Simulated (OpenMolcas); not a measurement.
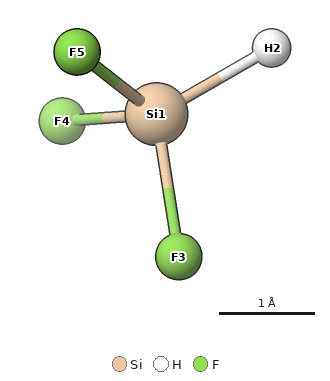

The structure (ball-and-stick view, seen on its broad side; atoms are numbered from 1 in the order of the input).

**Single-point calculation, with input and output: SiHF3 (part 1 of 3)**

The run: single-point calculation of SiHF3, SMILES [H][Si](F)(F)F. Method and program: CASPT2/ANO-RCC-VDZP, DKH2 (OpenMolcas 26.06).

The geometry comes from this level: GFN2-xTB.

## Input file
```
* F3HSi CASPT2
>>> EXPORT MOLCAS_PRINT=2
&gateway
coord
5
angstrom
Si       0.000340      -0.000830       0.089700
H        0.013020      -0.018610       1.516860
F        1.447640       0.010870      -0.544430
F       -0.734060       1.260040      -0.516490
F       -0.726940      -1.251460      -0.545640
basis=ANO-RCC-VDZP
group=NoSym
&seward
&rasscf
fileorb=$CurrDir/step2.RasOrb
spin=1
nactel=4 0 0
inactive=19
ras2=4
levshft=1
orblisting=NoCore
&caspt2
ipea=0.25
```

Machine: 1 thread of Intel Xeon (Granite Rapids), 128 GiB of memory available, shared host.

Launch command:
```bash
export MOLCAS_MEM=1860
pymolcas step8.input > step8.log
```

## The program's output
```
--- Start Module: gateway ---

                                              &GATEWAY

                       available to each process: 1.9 GB of memory, 1 thread

++    Symmetry information:
      ---------------------

                    Character Table for C1

                             E
                    a        1  x, y, xy, Rz, z, xz, Ry, yz, Rx, I
--

++    Basis set information:
      ----------------------

      Basis set label: SI.ANO-RCC...4S3P1D.

      Electronic valence basis set:
      ------------------
      Associated Effective Charge  14.000000 au
      Associated Actual Charge     14.000000 au
      Nuclear Model: Point charge

      Shell  nPrim  nBasis  Cartesian Spherical Contaminant
         s      17       4        X
         p      12       3        X
         d       5       1                 X

      Basis set label: H.ANO-RCC...2S1P.

      Electronic valence basis set:
      ------------------
      Associated Effective Charge   1.000000 au
      Associated Actual Charge      1.000000 au
      Nuclear Model: Point charge

      Shell  nPrim  nBasis  Cartesian Spherical Contaminant
         s       8       2        X
         p       4       1        X

      Basis set label: F.ANO-RCC...3S2P1D.

      Electronic valence basis set:
      ------------------
      Associated Effective Charge   9.000000 au
      Associated Actual Charge      9.000000 au
      Nuclear Model: Point charge

      Shell  nPrim  nBasis  Cartesian Spherical Contaminant
         s      14       3        X
         p       9       2        X
         d       4       1                 X
--

++    Molecular structure info:
      -------------------------

                    ************************************************
                    **** Cartesian Coordinates / bohr, angstrom ****
                    ************************************************

     Center  Label                x              y              z                     x              y              z
        1      SI1              0.000643      -0.001568       0.169508              0.000340      -0.000830       0.089700
        2      H2               0.024604      -0.035168       2.866450              0.013020      -0.018610       1.516860
        3      F3               2.735643       0.020541      -1.028824              1.447640       0.010870      -0.544430
        4      F4              -1.387172       2.381131      -0.976025             -0.734060       1.260040      -0.516490
        5      F5              -1.373718      -2.364917      -1.031110             -0.726940      -1.251460      -0.545640

                    ***************************************
                    *    InterNuclear Distances / bohr    *
                    ***************************************

               1 SI1           2 H2            3 F3            4 F4            5 F5
    1 SI1      0.000000
    2 H2       2.697257        0.000000
    3 F3       2.986087        4.746155        0.000000
    4 F4       2.985889        4.753548        4.751082        0.000000
    5 F5       2.985928        4.751211        4.751553        4.746386        0.000000

                    *******************************************
                    *    InterNuclear Distances / angstrom    *
                    *******************************************

               1 SI1           2 H2            3 F3            4 F4            5 F5
    1 SI1      0.000000
    2 H2       1.427327        0.000000
    3 F3       1.580169        2.511557        0.000000
    4 F4       1.580064        2.515469        2.514164        0.000000
    5 F5       1.580085        2.514233        2.514414        2.511679        0.000000

                    **************************************
                    *    Valence Bond Angles / degree    *
                    **************************************
                          Atom centers                 Phi
                      2 H2       1 SI1      3 F3       113.15
                      2 H2       1 SI1      4 F4       113.43
                      2 H2       1 SI1      5 F5       113.35
                      3 F3       1 SI1      4 F4       105.42
                      3 F3       1 SI1      5 F5       105.43
                      4 F4       1 SI1      5 F5       105.27
--

            Nuclear Potential Energy            188.62784657 au

--- Stop Module: gateway /rc=_RC_ALL_IS_WELL_ ---

--- Start Module: seward ---

                                              &SEWARD

                       available to each process: 1.9 GB of memory, 1 thread

               SEWARD will generate:
                  Multipole Moment integrals up to order  2
                  Kinetic Energy integrals
                  Nuclear Attraction integrals (point charge)
                  One-Electron Hamiltonian integrals
                  Velocity integrals
                  Relativistic Douglas-Kroll-Hess integrals:
                    - Parametrization         : EXP
                    - DKH order of Hamiltonian: 2
                    - DKH order of Properties : 0
                         - multipole moment operators
                         - electric potential operators
                         - contact operators
                  Orbital angular momentum around ( -0.0051   0.0072  -0.5821 )
                  Velocity quadrupole around ( -0.0051   0.0072  -0.5821 )
                  Atomic mean-field integrals
                  Two-Electron Repulsion integrals

                   Integrals are discarded if absolute value <: 1.00E-14
                   Integral cutoff threshold is set to       <: 1.00E-16

            Nuclear Potential Energy            188.62784657 au

      Basis set specifications :
      Symmetry species         a
      Basis functions           65

--- Stop Module: seward /rc=_RC_ALL_IS_WELL_ ---
--- Module seward spent 3 seconds ---

--- Start Module: rasscf ---

                                              &RASSCF

                       available to each process: 1.9 GB of memory, 1 thread

      Header of the ONEINT file:
      --------------------------

      OrdInt status: non-squared

      Cartesian coordinates in angstrom:
      -----------------------------------------------------
      No.  Label        X            Y            Z
      -----------------------------------------------------
       1   SI1        0.00034000  -0.00083000   0.08970000
       2   H2         0.01302000  -0.01861000   1.51686000
       3   F3         1.44764000   0.01087000  -0.54443000
       4   F4        -0.73406000   1.26004000  -0.51649000
       5   F5        -0.72694000  -1.25146000  -0.54564000
      -----------------------------------------------------
      Nuclear repulsion energy =  188.62784657

++    Wave function specifications:
      -----------------------------

      Number of closed shell electrons          38
      Number of electrons in active shells       4
      Max number of holes in RAS1 space          0
      Max nr of electrons in RAS3 space          0
      Number of inactive orbitals               19
      Number of active orbitals                  4
      Number of secondary orbitals              42
      Spin quantum number                      0.0
      State symmetry                             1
--

++    Orbital specifications:
      -----------------------

      Symmetry species                           1
                                                 a
      Frozen orbitals                            0
      Inactive orbitals                         19
      Active orbitals                            4
      RAS1 orbitals                              0
      RAS2 orbitals                              4
      RAS3 orbitals                              0
      Secondary orbitals                        42
      Deleted orbitals                           0
      Number of basis functions                 65
--

++    CI expansion specifications:
      ----------------------------

      Number of CSFs                            20
      Number of spin combinations               21
      Number of determinants                    36
      Number of root(s) required                 1
      Root chosen for geometry opt.              1
      CI root used                               1

      highest root included in the CI            1
      max. size of the explicit Hamiltonian     20
--

++    Optimization specifications:
      ----------------------------

      RASSCF algorithm: Conventional
      Maximum number of macro iterations       200
      Maximum number of SX iterations          100
      Threshold for RASSCF energy            1.000E-08
      Threshold for max MO rotation          1.000E-01
      Threshold for max BLB element          1.000E-04
      Level shift parameter                  1.000E+00
      Make Quasi-Newton update
--

      The MO-coefficients are taken from the file:
      step2.RasOrb
      Title: RASSCF average (pseudo-natural) orbitals

      Total molecular charge    0.00

      ************************************************************************************************************************
      *                                            Wave function control section                                             *
      ************************************************************************************************************************

                                         RASSCF iterations: Energy and convergence statistics
                                         ----------------------------------------------------

          iter iter root      energy       change     param      element    value   shift minimum  type update hh:mm:ss
 Nr of preliminary CI iterations:   1
        1   1    4    1  -589.03816825    0.00E+00  -2.11E-05   17  22 1 -2.91E-06   0.25   0.00    SX    NO    0:00:00
        2   1    4    1  -589.03816825   -2.78E-10   6.83E-06   17  22 1 -1.61E-06   0.25   0.00    SX    NO    0:00:00
        3   1    3    1  -589.03816825   -6.05E-11  -4.52E-06   17  22 1 -8.08E-07   0.25   0.00    SX    NO    0:00:00
        4   1    3    1  -589.03816825   -2.11E-11  -3.79E-06   17  22 1 -4.42E-07   0.25   0.00    SX    NO    0:00:00
      Convergence after  4 iterations
        5   1    3    1  -589.03816825   -1.16E-11  -3.79E-06   17  22 1 -2.53E-07   0.25   0.00    SX    NO    0:00:00

      ************************************************************************************************************************
                                                      Wave function printout:
                       occupation of active orbitals, and spin coupling of open shells (u,d: Spin up or down)
      ************************************************************************************************************************

      Note: transformation to natural orbitals
      has been made, which may change the order of the CSFs.

      printout of CI-coefficients larger than  0.05 for root  1
      energy=    -589.038168
      conf/sym  1111     Coeff  Weight
             1  2200  -0.99343 0.98690
            10  udud   0.07900 0.00624

      Natural orbitals and occupation numbers for root  1
      sym 1:   1.987651   1.986071   0.010942   0.015336

      ************************************************************************************************************************
      *                                                    Final results                                                     *
      ************************************************************************************************************************

++    Final optimization conditions:
      ------------------------------

      Average CI energy                            -589.03816825
      RASSCF energy for state  1                   -589.03816825
      Super-CI energy                                -0.00000000
      RASSCF energy change                           -0.00000000
      Max change in MO coefficients              -3.058E-06
      Max non-diagonal density matrix element    -3.792E-06
      Maximum BLB matrix element                 -2.531E-07
      (orbital pair  17,  22 in symmetry   1)
      Norm of electronic gradient            1.078E-06
--

      Final state energy(ies):
      ------------------------

::    RASSCF root number  1 Total energy:   -589.03816825

++    Molecular orbitals:
      -------------------

      Pseudonatural active orbitals and approximate occupation numbers

      Molecular orbitals for symmetry species 1: a

      Orbital                 1         2         3         4         5         6         7         8         9        10
      Energy           -69.0948  -26.3344  -26.3343  -26.3286   -6.2957   -4.3763   -4.3763   -4.3740   -1.6349   -1.4361
      Occ. No.           2.0000    2.0000    2.0000    2.0000    2.0000    2.0000    2.0000    2.0000    2.0000    2.0000
```

Time and hardware: the OpenMolcas run behind this (5 atoms in its input) needed 5.7 s of wall time on one thread of Intel Xeon 6975P-C (Granite Rapids). The machine was shared, so the time is rough.
